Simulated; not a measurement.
**Geometry relaxation, with input and output: Al2SbP3 (part 1 of 2)**

- system: Al2SbP3 (Immm, 6 atoms in the cell)
- method: DFT, r2SCAN+rVV10, plane waves, PAW, no spin polarisation

The structure was built on a prototype by a generator; it need not be a known phase. The geometry comes from this level: PBEsol. Figures and captions count atoms from 1; the log counts them from 0 in places.

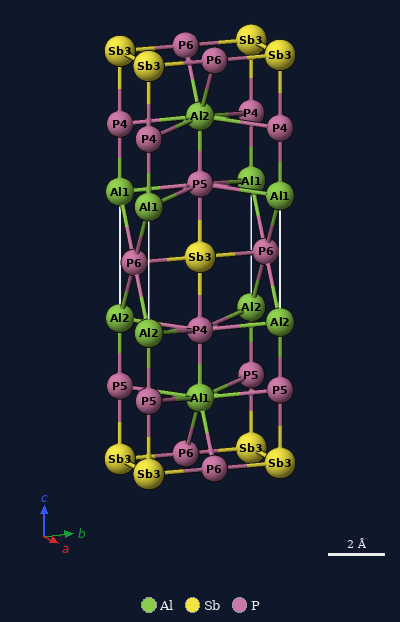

*The structure as given in the input (ball-and-stick view of the cell 2 times as large as that of the calculation, set on its symmetry axes, seen slightly off an axis; atoms are numbered from 1 in the order of the input). An atom can appear more than once, as a periodic image.*

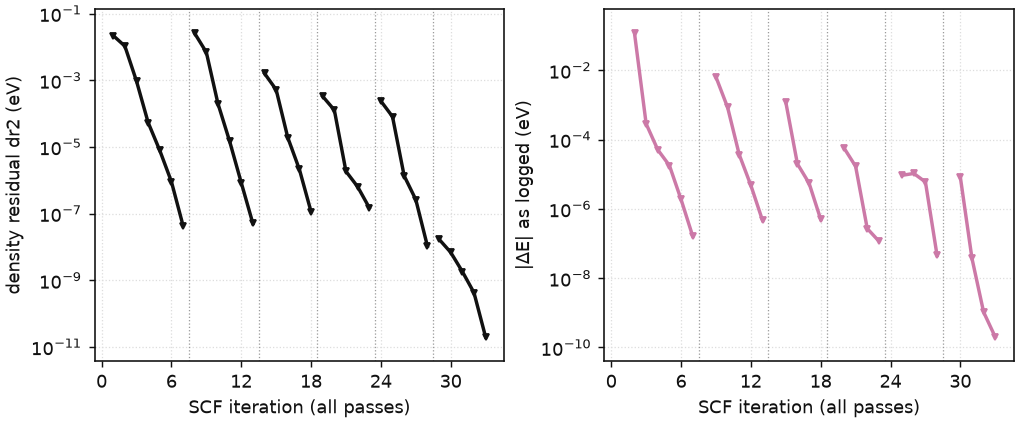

*Convergence of the self-consistent field: density residual dr2 and size of the energy change against the SCF iteration. The dotted lines part the SCF passes of the relaxation: geometry steps, rejected trials and re-solves on a re-selected basis.*

The 6 passes take 5 to 7 iterations each, 33 in all.

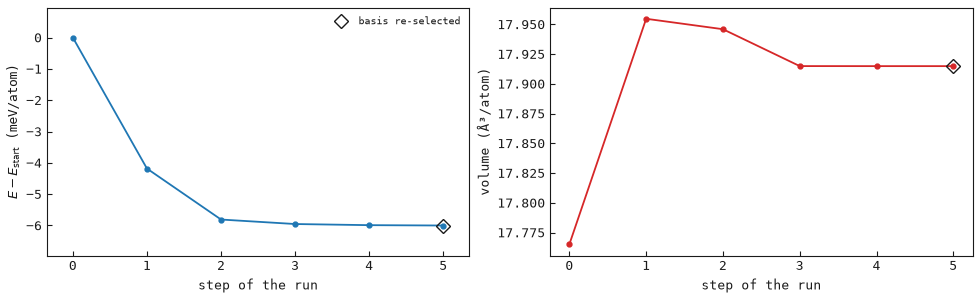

*Progress of the relaxation, step by step (the first geometry is step 0 here and step 1 in the log).*

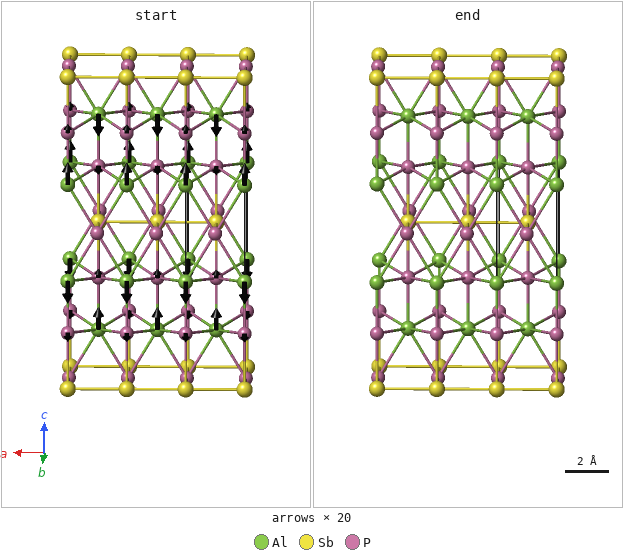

*Before (left) and after (right) the relaxation, at one scale (ball-and-stick view of the cell 2 times as large as that of the calculation, set on its symmetry axes, repeated 3 × 1 × 1, seen at an oblique angle). The black arrows give the displacements (without the part carried along by the change of the cell), magnified 20 times.*

After 4 geometry steps the energy has fallen by 6.0 meV per atom. The largest force component goes from 0.34 to 0.00024 eV/Å. Pressure: 0.46 GPa at the start and −0.02 GPa at the end. The largest moves relative to the cell, 0.055 Å, are those of Al1 and Al2. By element the largest moves are Al 0.055 Å, P 0.021 Å. Sb stays in place. Cell: a 2.781 → 2.825 Å (+1.6 %), b 5.097 → 5.076 Å (−0.4 %), c 15.036 → 14.993 Å (−0.3 %). Volume +0.8 %. Among the contacts that change: Al1–P6 2.713 → 2.765 Å, Sb3–Sb3 2.781 → 2.825 Å, Al1–P4 2.498 → 2.457 Å, Sb3–P4 2.691 → 2.662 Å. Among the angles that change: Al1–P5–Al1 165.8° → 168.8°. The space group stays Immm (No. 71). A last SCF at the same geometry on a re-selected plane-wave basis shifts the energy by next to nothing (0.0 meV per atom). (Atoms are counted from 1 in the order of the input.)

These pictures come from the run below.

**Input**
```yaml
crystal:
  lattice:
    - [-1.3906954723, 2.5486666367, 7.5182173748]
    - [1.3906954723, -2.5486666367, 7.5182173748]
    - [1.3906954723, 2.5486666367, -7.5182173748]
  atoms:
    - { symbol: Al, position: [0.6549050025, 0.6549050025, 0.0] }
    - { symbol: Al, position: [0.3450949975, 0.3450949975, 0.0] }
    - { symbol: Sb, position: [0.0, 0.0, 0.0] }
    - { symbol: P, position: [0.8210118465, 0.8210118465, 0.0] }
    - { symbol: P, position: [0.1789881535, 0.1789881535, 0.0] }
    - { symbol: P, position: [0.5, 0.0, 0.5] }
kpoints:
  mp_grid: { grid: [10, 10, 10] }
hamiltonian:
  xc: r2scan
  dispersion: rvv10
scf:
  occupations: { method: fermi_dirac, width: 0.03 }
relax:
  f_tol: 0.01
  cell: {}
  max_steps: 120
```

Launch command:
```bash
dft run input.yaml --threads 2 --pin off --max-ram 2211MiB --backend cpu --events-out ev --progress --plain --runs-dir out
```

**Output**
```
basis.fft_grid_basis auto: the FFT boxes are laid along the combinations [[1, 0, 1], [0, 1, 1], [0, 0, 1]] of the cell's own vectors, 5.097, 2.781 and 8.059 Å long. The dense box has 45×24×72 points. Along the cell's own vectors, as sized, it would have 72×72×72, 4.80 times as many. Of the 8 symmetry operations that the crystal satisfies within crystal.symmetry.tolerance (time reversal apart; of a slab, those that keep its plane) the dense box along the cell's own vectors carries 8, and the one as laid loses 6 of those. basis.fft_grid_basis: typed keeps the cell's own vectors: state it where this run's energies or levels are differenced outside the engine with another run's, or held beside a run that keeps those vectors.
Engine: dft, aarch64-unknown-linux-gnu
Pseudopotentials: kind: paw
Pseudopotential: Al, paw, valence charge 3, recommended cutoff 500 eV (meta_gga), Al.paw
Pseudopotential: Sb, paw, valence charge 15, recommended cutoff 500 eV (meta_gga), Sb.paw
Pseudopotential: P, paw, valence charge 5, recommended cutoff 500 eV (meta_gga), P.paw
Functional definition: r2SCAN+rVV10
  parameter k0 = 0.174
  parameter k1 = 0.065
  parameter a1 = 4.9479
  exchange = r2scan_x(k0 = k0, k1 = k1, a1 = a1)
  correlation = r2scan_c + rvv10(11.95, 0.0093)
Crystal: 6 atoms, lattice volume = 106.591 Å³
Basis set: ecut = 500 eV, 2695 PW (Γ), FFT grids on a1+a3, a2+a3, a3, exchange–correlation on 180×96×288 points (64 copies of the dense FFT grid, shifted against one another)
Bands: 24, of which v1, the nominal top of the filled ones, is band 18 counted from 1 (17 counted from 0)
Symmetry: 8 space group operations
Space group: Immm (ITA 71), of the structure as read, at distance tolerance 4.7e-5 Å
k-points: 171 of 1000
Non-local potential: Al, projectors of the file, l = 0: 2, l = 1: 2, l = 2: 1
Non-local potential: Sb, projectors of the file, l = 0: 2, l = 1: 2, l = 2: 2, l = 3: 2
Non-local potential: P, projectors of the file, l = 0: 2, l = 1: 2, l = 2: 2
PAW form: soft (Blöchl's): semilocal exchange-correlation on the pseudo side does not see the compensation charge
rVV10 density: all electrons in the spheres
PAW frozen core: Al, regenerated for the run's functional (the file was generated under x = pbe(κ = 0.804, μ = 0.2195149727645171), c = pbe(β = 0.06672455060314922))
PAW frozen core: Sb, regenerated for the run's functional (the file was generated under x = pbe(κ = 0.804, μ = 0.2195149727645171), c = pbe(β = 0.06672455060314922))
PAW frozen core: P, regenerated for the run's functional (the file was generated under x = pbe(κ = 0.804, μ = 0.2195149727645171), c = pbe(β = 0.06672455060314922))
PAW one-centre angular grid: Al, 302 points (default); XC on 160 Gauss nodes
PAW one-centre angular grid: Sb, 590 points (default); XC on 160 Gauss nodes
PAW one-centre angular grid: P, 302 points (default); XC on 160 Gauss nodes
Initial density: superposition of atomic densities (neutral atoms: chi_scale 0, normalization atom), corrected by the library's trained network
Initial wavefunctions: pseudopotential atomic-orbital guess
Functional: x = r2scan, c = r2scan + rvv10(b = 11.95, C = 0.0093); τ floored in thin density (d = 2e-4 eV/Å³)
SCF iter   1: F=—  HF=-9851.546664 eV  |F-HF|=—  |Δ(HF+E_count)|=         —  Δρ=5.36e-3  dr2=2.19e-2  dr2_τ=1.59e-2  ethr=1.77e-3  ⟨swp⟩=9.3  Hψ=25366  notcnv=0  defer=6
preconditioner: auto → Kerker (q_TF=auto, 2.277 Å⁻¹)  [metal: Δε(μ)=0.018 eV  Ē_g=8.606 eV  σ=0.030 eV  W_gap=0.15  n_scr=12 (ndim 8)  ℏωp=18.3 eV  f_vac=0.000  D(μ)=2.00/eV (n_scr^D=12)]
SCF iter   2: F=—  HF=-9851.663035 eV  |F-HF|=—  |Δ(HF+E_count)|=   1.16e-1  Δρ=3.47e-3  dr2=1.06e-2  dr2_τ=2.61e-4  ethr=6.08e-5  ⟨swp⟩=3.0  Hψ=9095  notcnv=0  defer=172
SCF iter   3: F=—  HF=-9851.663319 eV  |F-HF|=—  |Δ(HF+E_count)|=   2.84e-4  Δρ=9.79e-4  dr2=9.45e-4  dr2_τ=2.66e-5  ethr=2.96e-5  ⟨swp⟩=2.8  Hψ=6636  notcnv=0  defer=172
SCF iter   4: F=—  HF=-9851.663269 eV  |F-HF|=—  |Δ(HF+E_count)|=   5.06e-5  Δρ=1.98e-4  dr2=5.40e-5  dr2_τ=1.67e-6  ethr=2.62e-6  ⟨swp⟩=2.5  Hψ=7061  notcnv=0  defer=172
SCF iter   5: F=—  HF=-9851.663287 eV  |F-HF|=—  |Δ(HF+E_count)|=   1.78e-5  Δρ=5.49e-5  dr2=7.85e-6  dr2_τ=6.48e-8  ethr=1.50e-7  ⟨swp⟩=2.0  Hψ=5450  notcnv=0  defer=172
SCF iter   6: F=—  HF=-9851.663289 eV  |F-HF|=—  |Δ(HF+E_count)|=   1.87e-6  Δρ=1.73e-5  dr2=9.10e-7  dr2_τ=1.19e-8  ethr=2.18e-8  ⟨swp⟩=2.9  Hψ=7020  notcnv=0  defer=172
SCF iter   7: F=-9851.663289 eV  HF=-9851.663289 eV  |F-HF|=1.54e-8  |Δ(HF+E_count)|=   1.63e-7  Δρ=4.27e-6  dr2=4.36e-8  dr2_τ=4.58e-10  ethr=2.78e-10  ⟨swp⟩=3.8  Hψ=17781  notcnv=0
SCF 1 converged in 7 iterations: F = -9851.663289 eV  dr2 = 4.36e-8
  greatest PAW one-centre occupation: 0.994 electrons in one spin orbital (limit 2), on the Sb atom at site 2 (counted from 0), in its partial waves of l = 2
relax step   1: F+E_penalty+E_count = -9851.66328872 eV  Δ(F+E_penalty+E_count) = +0.000e0 eV  max|allowed force component| = 3.437e-1 eV/Å  Δτ_max = 0.0000 Å  P = +0.459 GPa  Ω = 106.591 Å³  (7 SCF iters, dr2 threshold 1.00e-7 eV, accepted)
Crystal: 6 atoms, lattice volume = 107.728 Å³
Basis set: ecut = 500 eV, 2735 PW (Γ), FFT grids on a1+a3, a2+a3, a3, exchange–correlation on 180×96×288 points (64 copies of the dense FFT grid, shifted against one another)
rVV10 density: all electrons in the spheres
Initial density: handed on by an earlier stage of this run
Initial wavefunctions: those handed on with the density
iter 1 solved again at ethr=7.06e-5 eV; its pass at ethr=3.10e-3 eV (dr2=2.54e-2 eV) is discarded
SCF iter   1: F=—  HF=-9851.682831 eV  |F-HF|=—  |Δ(HF+E_count)|=         —  Δρ=3.18e-3  dr2=2.56e-2  dr2_τ=7.09e-3  ethr=7.06e-5  ⟨swp⟩=2.3  Hψ=28613  notcnv=0
preconditioner: auto → Kerker (q_TF=auto, 2.273 Å⁻¹)  [metal: Δε(μ)=0.018 eV  Ē_g=8.555 eV  σ=0.030 eV  W_gap=0.15  n_scr=16 (ndim 8)  ℏωp=18.2 eV  f_vac=0.000  D(μ)=2.20/eV (n_scr^D=12)]
SCF iter   2: F=—  HF=-9851.689190 eV  |F-HF|=—  |Δ(HF+E_count)|=   6.36e-3  Δρ=1.85e-3  dr2=6.93e-3  dr2_τ=4.03e-5  ethr=7.06e-5  ⟨swp⟩=3.0  Hψ=7130  notcnv=0
SCF iter   3: F=—  HF=-9851.688342 eV  |F-HF|=—  |Δ(HF+E_count)|=   8.47e-4  Δρ=3.82e-4  dr2=1.99e-4  dr2_τ=2.73e-6  ethr=1.92e-5  ⟨swp⟩=2.2  Hψ=5159  notcnv=0
SCF iter   4: F=—  HF=-9851.688379 eV  |F-HF|=—  |Δ(HF+E_count)|=   3.66e-5  Δρ=9.99e-5  dr2=1.49e-5  dr2_τ=2.72e-7  ethr=5.52e-7  ⟨swp⟩=2.0  Hψ=5903  notcnv=0
SCF iter   5: F=—  HF=-9851.688384 eV  |F-HF|=—  |Δ(HF+E_count)|=   4.75e-6  Δρ=2.43e-5  dr2=8.49e-7  dr2_τ=2.69e-8  ethr=4.15e-8  ⟨swp⟩=2.1  Hψ=6094  notcnv=0
SCF iter   6: F=-9851.688384 eV  HF=-9851.688384 eV  |F-HF|=1.22e-8  |Δ(HF+E_count)|=   4.63e-7  Δρ=6.46e-6  dr2=5.06e-8  dr2_τ=9.98e-10  ethr=1.67e-9  ⟨swp⟩=5.0  Hψ=14199  notcnv=0
SCF 2 converged in 6 iterations: F = -9851.688384 eV  dr2 = 5.06e-8
relax step   2: F+E_penalty+E_count = -9851.68838429 eV  Δ(F+E_penalty+E_count) = -2.510e-2 eV  max|allowed force component| = 3.372e-1 eV/Å  Δτ_max = 0.0572 Å  P = -0.067 GPa  Ω = 107.728 Å³  energy of the carried Pulay correction = -9.690e-5 eV  (6 SCF iters, dr2 threshold 6.00e-7 eV, accepted)
Crystal: 6 atoms, lattice volume = 107.675 Å³
Basis set: ecut = 500 eV, 2739 PW (Γ), FFT grids on a1+a3, a2+a3, a3, exchange–correlation on 180×96×288 points (64 copies of the dense FFT grid, shifted against one another)
rVV10 density: all electrons in the spheres
iter 1 solved again at ethr=4.18e-6 eV; its pass at ethr=3.10e-3 eV (dr2=1.51e-3 eV) is discarded
SCF iter   1: F=—  HF=-9851.696965 eV  |F-HF|=—  |Δ(HF+E_count)|=         —  Δρ=1.12e-3  dr2=1.61e-3  dr2_τ=1.58e-3  ethr=4.18e-6  ⟨swp⟩=2.7  Hψ=27332  notcnv=0
preconditioner: auto → Kerker (q_TF=auto, 2.273 Å⁻¹)  [metal: Δε(μ)=0.012 eV  Ē_g=8.538 eV  σ=0.030 eV  W_gap=0.10  n_scr=16 (ndim 8)  ℏωp=18.2 eV  f_vac=0.000  D(μ)=2.39/eV (n_scr^D=12)]
SCF iter   2: F=—  HF=-9851.698168 eV  |F-HF|=—  |Δ(HF+E_count)|=   1.20e-3  Δρ=7.03e-4  dr2=5.22e-4  dr2_τ=4.10e-6  ethr=4.18e-6  ⟨swp⟩=2.0  Hψ=6234  notcnv=0
SCF iter   3: F=—  HF=-9851.698148 eV  |F-HF|=—  |Δ(HF+E_count)|=   1.98e-5  Δρ=1.12e-4  dr2=1.91e-5  dr2_τ=2.75e-7  ethr=1.45e-6  ⟨swp⟩=2.5  Hψ=6029  notcnv=0
SCF iter   4: F=—  HF=-9851.698154 eV  |F-HF|=—  |Δ(HF+E_count)|=   5.51e-6  Δρ=2.93e-5  dr2=2.11e-6  dr2_τ=1.80e-8  ethr=5.32e-8  ⟨swp⟩=2.6  Hψ=6176  notcnv=0
SCF iter   5: F=-9851.698154 eV  HF=-9851.698154 eV  |F-HF|=4.59e-9  |Δ(HF+E_count)|=   4.98e-7  Δρ=7.32e-6  dr2=1.14e-7  dr2_τ=9.25e-10  ethr=1.67e-9  ⟨swp⟩=5.0  Hψ=14343  notcnv=0
SCF 3 converged in 5 iterations: F = -9851.698154 eV  dr2 = 1.14e-7
relax step   3: F+E_penalty+E_count = -9851.69815447 eV  Δ(F+E_penalty+E_count) = -9.770e-3 eV  max|allowed force component| = 7.610e-2 eV/Å  Δτ_max = 0.0273 Å  P = -0.214 GPa  Ω = 107.675 Å³  energy of the carried Pulay correction = -9.244e-5 eV  (5 SCF iters, dr2 threshold 6.00e-7 eV, accepted)
```

The r2SCAN+rVV10 relaxation behind this (6 atoms in its input) took 2.7 min on 2 threads of Arm Neoverse V1, with a peak memory of 1 GiB. The host was shared with other jobs. The program was a development build.
